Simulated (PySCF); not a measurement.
## CH$_{5}$GeO$_{5}$P: EPR calculation

- system: CH$_{5}$GeO$_{5}$P, multiplicity 3
- method: UKS B3LYP, IGLO-III on C O P, def2-TZVP-core on Ge, pcH-1 on H, non-relativistic, mean-field spin-orbit, GIAO (PySCF 2.14.0)

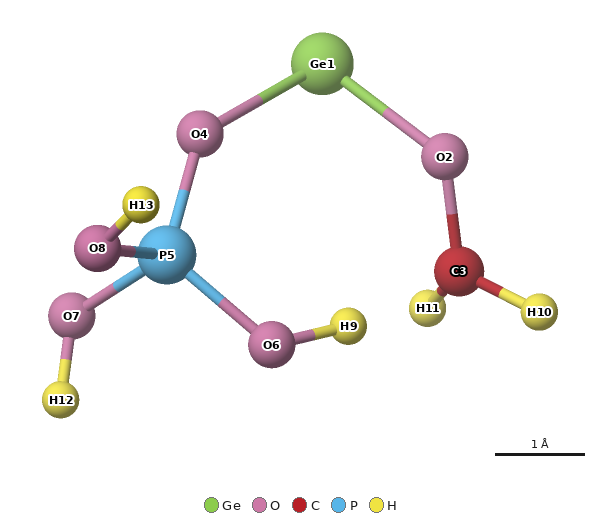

The input geometry (ball-and-stick view, seen at a tilt; atoms are numbered from 1 in the order of the input). Sticks mark near contacts. Bond lengths as drawn: C–H 1.10 to 1.11 Å, C–O 1.32 Å, Ge–O 1.92 to 2.09 Å, H–O 0.97 to 1.04 Å and O–P 1.50 to 1.60 Å.

**Results in brief**

- outcome: converged
- total energy: −2835.944202 hartree
- ⟨S²⟩: 2.007
- isotropic g: 1.9829
- hardware: 1 CPU thread, shared host
- wall time: 7.9 min
- peak memory: 1.9 GiB

**Input file**
```
{"job": {"kind": "epr"}, "charge": 0, "multiplicity": 3}
Ge    -1.179380     1.395924     1.915661
O     -2.157072     0.694659     0.418017
C     -2.162887    -0.587497     0.106193
O      0.566221     1.294840     0.768599
P      1.252368     0.277031    -0.100795
O      0.323972    -0.623623    -0.987505
O      2.177281    -0.669049     0.780512
O      2.295144     0.939561    -1.109870
H     -0.657462    -0.702032    -0.645920
H     -2.862589    -0.884096    -0.691224
H     -1.967242    -1.328286     0.904475
H      2.483517    -1.454078     0.307965
H      1.898294     1.629281    -1.658691
```

The first line tells a small driver script what to run in PySCF; the rest is the geometry in Å.

Launched with:
```bash
OMP_NUM_THREADS=1 python <driver script> task.json out
```

**The program's output**
```
UKS, coarse grid
  cycle   1  E = -2835.50265609  |g| = 1.69e+00
  cycle   2  E = -2834.53232079  |g| = 2.09e+00
  cycle   3  E = -2835.79544631  |g| = 6.53e-01
  cycle   4  E = -2835.91503600  |g| = 3.06e-01
  cycle   5  E = -2835.94284104  |g| = 6.26e-02
  cycle   6  E = -2835.94400303  |g| = 2.86e-02
  cycle   7  E = -2835.94420071  |g| = 7.93e-03
  cycle   8  E = -2835.94422462  |g| = 2.47e-03
  cycle   9  E = -2835.94422751  |g| = 8.63e-04
UKS, final grid
  cycle   1  E = -2835.94420166  |g| = 1.34e-03
  cycle   2  E = -2835.94420012  |g| = 2.52e-03
  cycle   3  E = -2835.94420228  |g| = 1.67e-04
  cycle   4  E = -2835.94420229  |g| = 7.72e-05
  cycle   5  E = -2835.94420229  |g| = 3.85e-05
  cycle   6  E = -2835.94420229  |g| = 1.37e-05
E = -2835.94420229 Eh   <S^2> = 2.0067 (exact 2.0000)
g shifts (ppm)      1          2          3
  rmc          -181       -181       -181
  gc             57         19         36
  oz_so      -41135     -16660       -108
  total      -41259     -16822       -253
hyperfine (MHz)  atom isotope    a_iso     a_fc   dipolar eigenvalues
    0  73Ge       6.98       2.26    -41.10     19.63     21.47
    1   17O     -19.10     -19.15    -42.51     18.84     23.67
    2   13C      61.83      61.90    -27.09    -25.30     52.40
    3   17O      -5.14      -4.94     -3.05      0.85      2.20
    4   31P       8.01       8.21     -3.21     -1.96      5.17
    5   17O     -41.88     -41.90    -11.29      5.60      5.69
    6   17O       0.04       0.04     -0.20      0.02      0.18
    7   17O      -1.21      -1.21     -1.12      0.51      0.62
    8    1H      21.37      21.39    -16.47    -14.25     30.71
    9    1H      -1.50      -1.49    -12.99     -1.56     14.55
   10    1H       1.41       1.43    -10.16     -2.67     12.83
   11    1H       0.53       0.53     -0.82     -0.58      1.40
   12    1H      -0.18      -0.18     -0.70     -0.42      1.13
zero-field splitting (cm-1)  D = 2.9565  E = 0.6963  (spin-spin -0.0482, spin-orbit 3.0024)
```

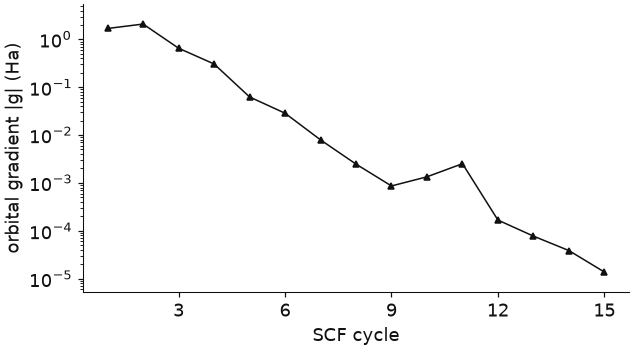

Convergence of the self-consistent field: orbital gradient |g| against the SCF cycle. All cycles printed in the log are drawn one after another.

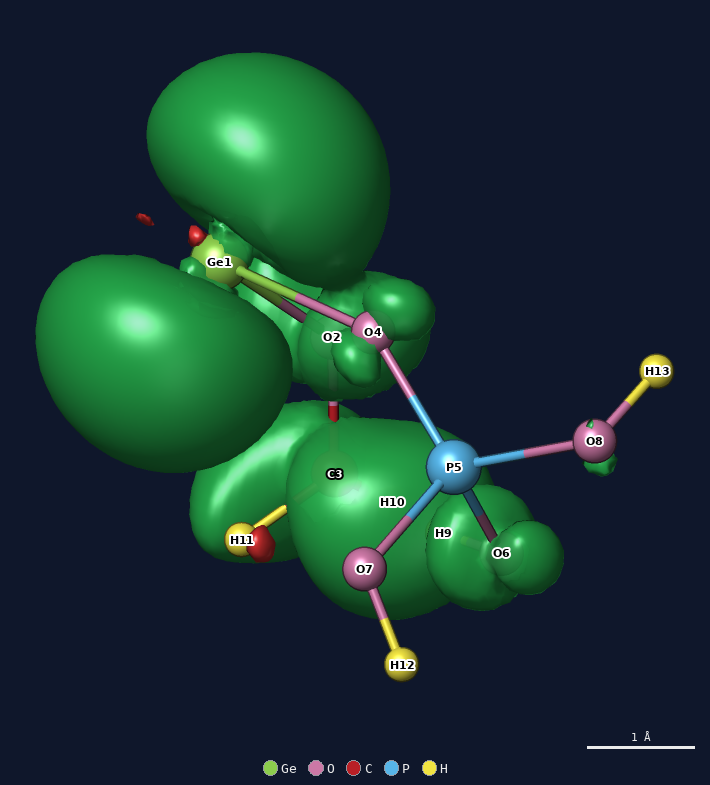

Isosurfaces of the spin density at +0.02 (green) and −0.02 e/Å³ (red), seen at an oblique angle. The unpaired spin (2 electrons) lies mostly on Ge1 (about 0.9), C3 (about 0.5), O2 (about 0.3), H9 (about 0.1) and O6 (about 0.1), in electrons by Hirshfeld's partition.

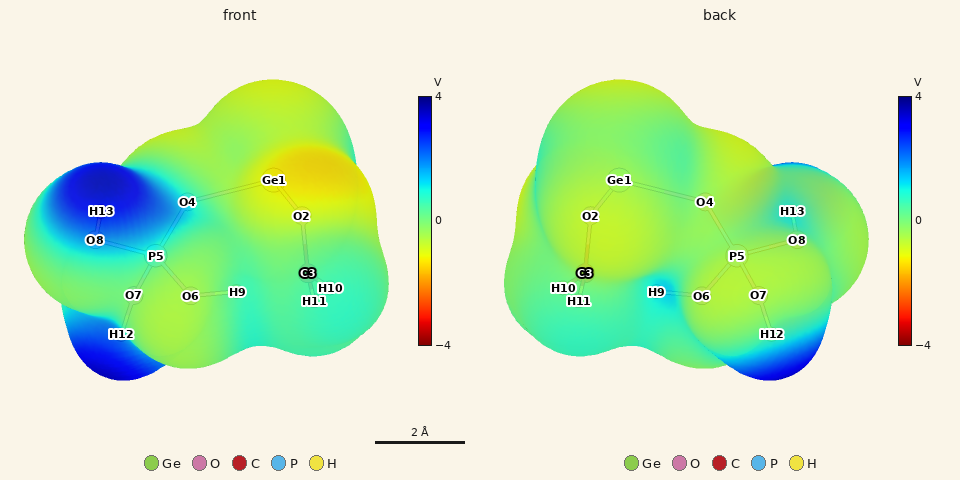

The electrostatic potential painted on the density surface at 0.002 e/bohr³, seen face on and from behind; red is negative and blue positive.

Hardware: one thread of Arm Neoverse V2. The machine was shared with other jobs.
